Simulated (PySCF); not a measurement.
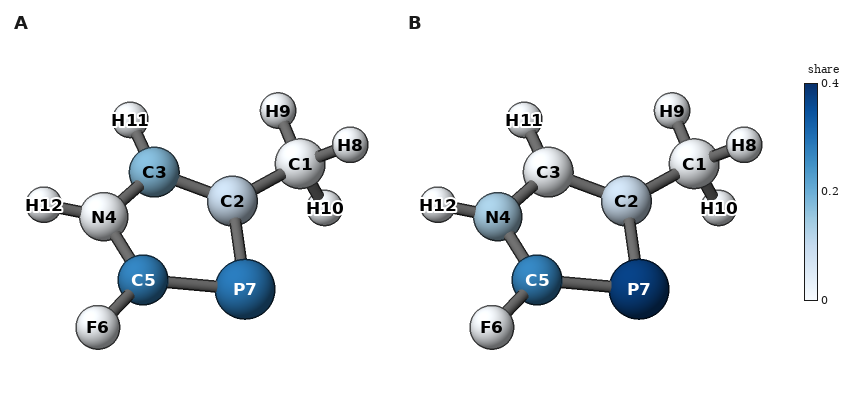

Each panel colours the atoms by their Löwdin share in one orbital (up to four of the largest shares; other atoms are shown as zero). The geometry was computed by an optimisation with GFN2-xTB. No frequency run is at hand to confirm it as a minimum. Level of theory: CAM-B3LYP/def2-SVPD (PySCF 2.14.0).

The panels show the HOMO, LUMO, in some order. Which is which?

A: HOMO, −7.57 eV; P7 0.29, C5 0.27, C3 0.17, C2 0.09
B: LUMO, 0.85 eV; P7 0.37, C5 0.27, N4 0.14, C2 0.08

The geometry is semi-empirical. Around P such bond lengths and angles can be off by a tenth of an ångström or more and by several degrees, and values that hang on the shape move with them.

The TDDFT CAM-B3LYP/def2-SVPD run behind this (12 atoms in its input) took 32 s of wall time on one thread of Intel Xeon Platinum 8488C, with a peak memory of 0.82 GiB. The host was shared with other jobs.
